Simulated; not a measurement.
# Layer-resolved density of states of Hf₂C(OH)₂ MXene under honeycomb SiS

The density of states of Hf₂C(OH)₂ MXene under honeycomb SiS, projected onto the atoms of each layer (PBE-D3(BJ), 18 × 18 k-points in the plane). Symbols along the top name the layers, the dashed line is the Fermi level. The brightest or darkest 1 % of values share one colour.

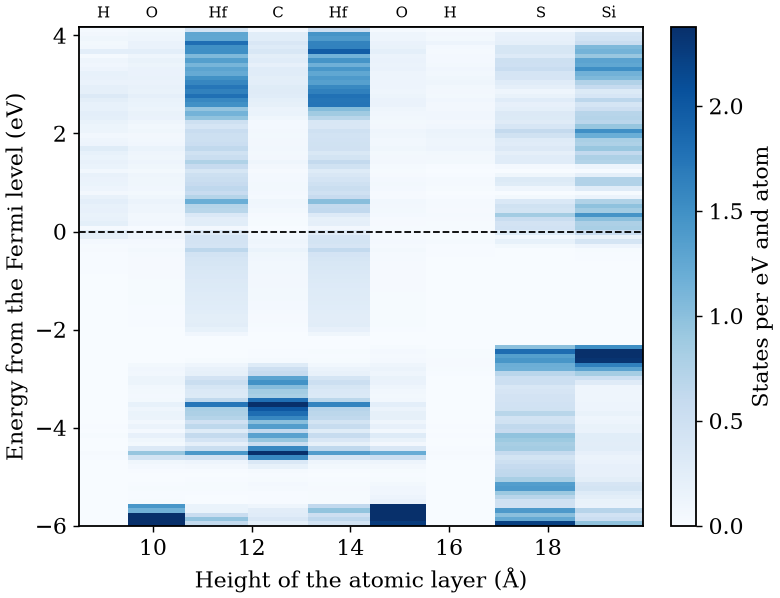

Within 1 eV of the Fermi level the Hf layer at 11.3 Å has the most states, 0.49 per eV and atom, and the H layer at 16.0 Å the fewest, 0.02. Only some of the empty bands were computed, so the map stops below the last of them and may lack states near its top. Spin–orbit coupling is left out. Both sheets share one cell in the plane, so at least one of them is strained.

Measured cost: 29 s on 4 threads of Intel Xeon 6975P-C (Granite Rapids), shared host (SCF, bands and DOS, PBE-D3(BJ), Hf2SiH2CSO2, 9 atoms, k-mesh 18×18×1, cutoff 420 eV).
